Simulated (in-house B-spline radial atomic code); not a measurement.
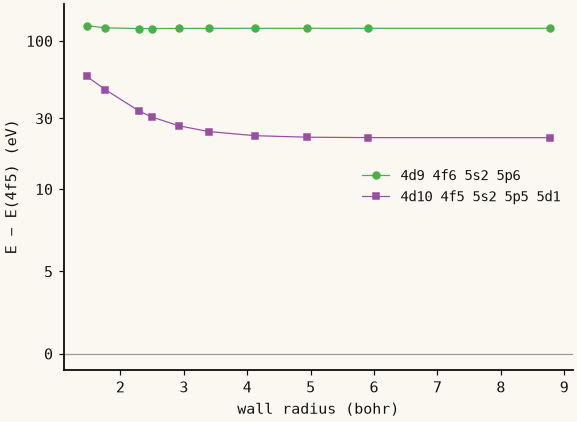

The samarium ion Sm³⁺; electrons: [Xe] 4f5 (high spin). It is put inside a hard spherical wall of varying radius. Computed with an in-house B-spline radial code: non-relativistic PBE, spin-polarised, spherical fractional occupations, point nucleus, hard spherical wall, basis-set limit. The plot shows the energy of other fillings against the starting one at the same radius, on a scale that is linear within ±10 eV and logarithmic beyond.

Does confinement change the order of these fillings?

Against 4f5: 4d9 4f6 5s2 5p6 lies 121.6 eV above it at 8.77 bohr and never crosses it, ending at 126.8 eV at 1.47 bohr; 4d10 4f5 5s2 5p5 5d1 lies 22.2 eV above it at 8.77 bohr and never crosses it, ending at 57.5 eV at 1.47 bohr. At the tightest wall the lowest of the fillings run is 4f5; others weren't tried.

Timing: 30 timed runs behind this needed 0.08 to 0.14 s of wall time each (median 0.1 s), on one thread (processor not recorded).
